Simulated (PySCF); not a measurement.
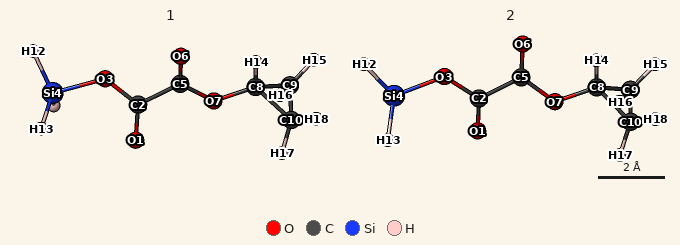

Two geometries of C₅H₈O₄Si, drawn at one scale. One is the start of a relaxation, the other its converged end. A ball-and-stick model, seen at a tilt.

Level of theory: PBE0-D3(BJ)/def2-SVP geometry optimisation, gas phase (PySCF 2.14.0, density-fitted response routines). 

Question: Which of the two is the end point?

Answer: Structure 2 is the relaxed one. The start comes from GFN2-xTB. Its atoms were then displaced at random by about 0.01 Å. The largest move after the best rigid fit is that of an H atom, 0.68 Å. By element the largest moves are H 0.68 Å, O 0.56 Å, C 0.26 Å, Si 0.14 Å. Among the contacts that change: H–Si 1.453 → 1.486 Å, C–O 1.291 → 1.323 Å, C–H 1.075 → 1.093 Å, C–O 1.214 → 1.198 Å. Among the angles between lasting bonds that change: O–Si–H 97.1° → 103.2°, H–Si–H 117.2° → 111.2°, C–O–Si 123.9° → 118.1°. Among other motions, torsion angles change about C–C by about 30°. After 12 geometry steps the energy has fallen by 0.209 eV. Cost: 3.9 min on 1 thread of Arm Neoverse V2, on a shared host.
